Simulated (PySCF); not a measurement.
## Electronic structure of C4H16Al2P2 in real space

The calculation's input:

```
{"job": {"kind": "nmr", "xc": "PBE0", "basis": {"default": "pcSseg-1", "Al": "pcSseg-2"}}, "charge": 0, "multiplicity": 1}
Al     0.232086     1.017369     1.496280
C     -0.956297     2.540513     1.855537
C      1.734362     0.442292     2.627093
P     -1.073508    -0.960449     0.816364
Al    -0.261598    -1.006820    -1.512252
C      1.011890    -2.489059    -1.723332
C     -1.731273    -0.556535    -2.736774
P      0.962663     1.032094    -0.859176
H     -0.386926     3.483215     1.919325
H     -1.483720     2.411840     2.816062
H     -1.724537     2.673746     1.076233
H      1.391572     0.179894     3.642392
H      2.258559    -0.438813     2.221411
H      2.481290     1.247396     2.732452
H     -0.835144    -2.131812     1.577378
H     -2.477426    -0.841790     0.968769
H      0.490514    -3.460526    -1.760202
H      1.584464    -2.389898    -2.661205
H      1.741739    -2.539634    -0.898539
H     -2.310673     0.317949    -2.397762
H     -2.436708    -1.399549    -2.831751
H     -1.356305    -0.328760    -3.748909
H      2.363781     1.000005    -1.067666
H      0.623484     2.196854    -1.591749
```

Command:

```sh
OMP_NUM_THREADS=2 python probes_run.py task.json out
```

Geometry: PBE0-D3(BJ)/def2-SVP.

These are results of PySCF, PBE0/pcSseg-1 Al:pcSseg-2, SCF density, gas phase, non-relativistic, not measurements.

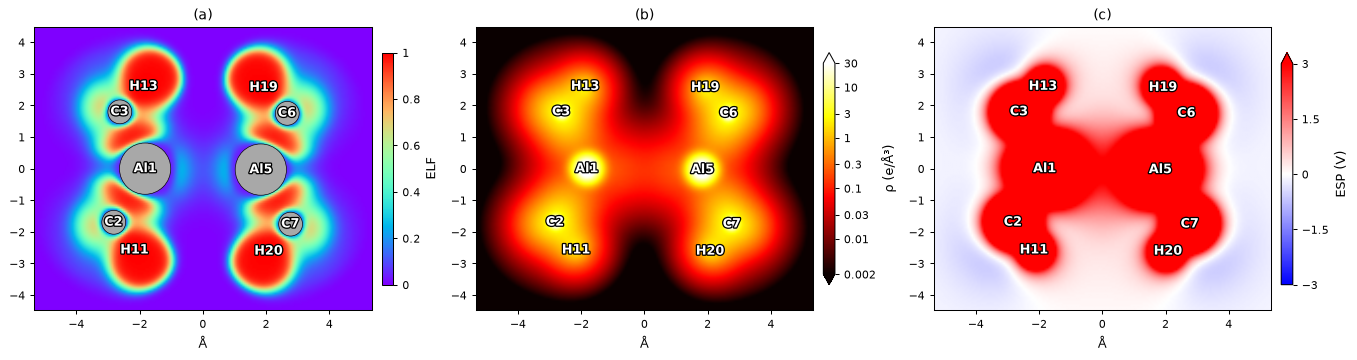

Figure 1. (a) electron localisation function; (b) total electron density; (c) molecular electrostatic potential on the plane of atoms Al5, C7 and H20. Grey discs cover the atomic cores in the ELF map.

### Interpret the plot.

The section cuts through Al, C and H sites. C–Al (1.97 Å): ρ is about 0.73 e/Å³ halfway; the ELF peaks at about 0.95 between the atoms, as expected for a polar covalent bond. C–H (1.10 Å): ρ at the midpoint is about 1.8 e/Å³; the ELF climbs to about 1 towards the hydrogen, as it does in any bond to H; an ordinary covalent bond to hydrogen. In this plane, outside the dense part of the molecule, the potential is most negative (−0.6 V) near C3 and C6.

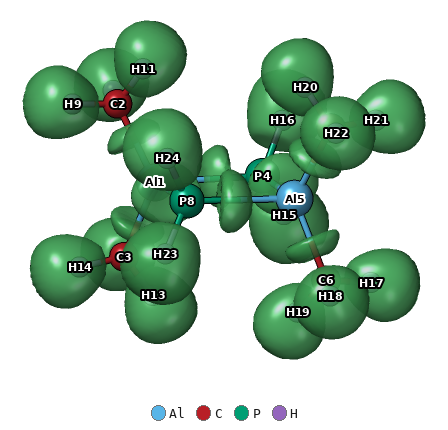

Figure 2. Isosurface of the ELF at 0.85 (green), seen at a tilt. Only the valence region is drawn (cores and ρ < 0.01 e/Å³ removed).

### What do the ELF domains correspond to?

At this value the surface marks out four regions between bonded Al–C atoms (shared pairs), four regions between bonded Al–P atoms (shared pairs) and 16 regions around hydrogen nuclei.


 Al–P (2.47 Å): the ELF peaks at about 1 between the atoms; a covalent bond.

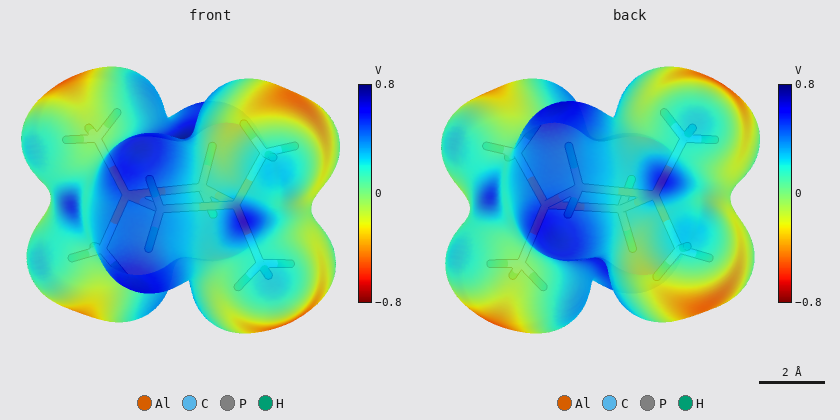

Figure 3. The electrostatic potential painted on the density surface at 0.001 e/bohr³, seen from the front and from behind; red is negative and blue positive.

### Describe the electrostatic potential map.

The most negative region (about −0.5 V) lies over C2, C3, C6 and C7, the most positive (about +0.7 V) over the Al, H and P atoms.

The PBE0/pcSseg-1 Al:pcSseg-2 NMR shielding run behind this (24 atoms in its input) took 30 s of wall time on 2 threads of AMD EPYC 9R45, with a peak memory of 2.2 GiB. The host was shared with other jobs, which can slow a run.
